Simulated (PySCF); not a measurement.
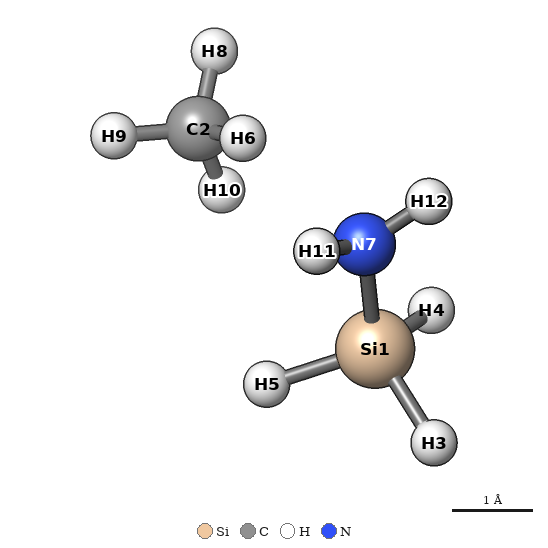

The geometry was computed by an optimisation with PBE0-D4/def2-TZVP. No frequency run is at hand to confirm it as a minimum.

### How are the neighbours of atom 2 arranged?

C2 has 4 neighbours (H6 at 1.09, H8 at 1.09, H9 at 1.09, H10 at 1.09 Å); the arrangement is tetrahedral.

### What is the geometry at Si1?

Si1 has 4 neighbours (H3 at 1.49, H4 at 1.49, H5 at 1.49, N7 at 1.72 Å); the arrangement is tetrahedral.

Timing: the PBE0-D4/def2-TZVP run behind this (12 atoms in its input) needed 3.8 min (wall time) on 4 threads of Arm Neoverse V2. The host was shared, so the time is rough.
